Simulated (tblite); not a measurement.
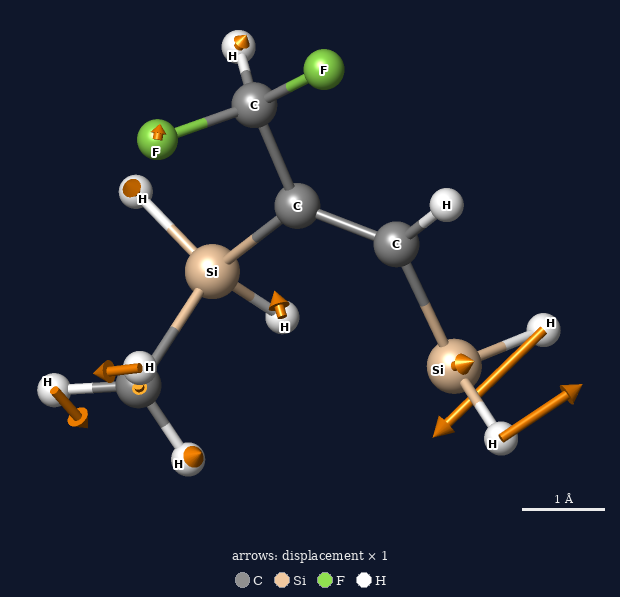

A relaxation of C₄H₉F₂Si₂ (multiplicity 2). The starting structure is drawn; orange arrows show the displacements, at their true length. The two geometries are superimposed by the best rigid fit.

The picture is a ball-and-stick view, seen at a tilt.

The calculation used GFN2-xTB geometry optimisation, gas phase (tblite 0.8.0). 

Atoms of which element are displaced furthest, and by how much?

Hydrogen: up to 1.90 Å, against 0.35 Å for silicon.

Describe the change and its energy.

An H atom moves most after the best rigid fit: 1.90 Å. Largest moves by element: H 1.90 Å, Si 0.35 Å, F 0.20 Å, C 0.18 Å. Near-neighbour distances that change, for instance: Si–Si 3.289 → 3.610 Å, C–H 1.125 → 1.086 Å, H–Si 1.482 → 1.450 Å, C–F 1.402 → 1.370 Å. Among the angles between lasting bonds that change: C–Si–H 107.5° → 125.8°, F–C–H 115.5° → 106.9°, H–Si–H 108.2° → 116.2°. Among other motions, groups turn about C–Si by about 40°. The energy falls by 0.765 eV in 121 geometry steps.

The GFN2-xTB geometry optimisation behind this (17 atoms in its input) took 0.83 s of wall time on one thread of Arm Neoverse V2, with a peak memory of 0.18 GiB. The host was shared, so the time is rough.
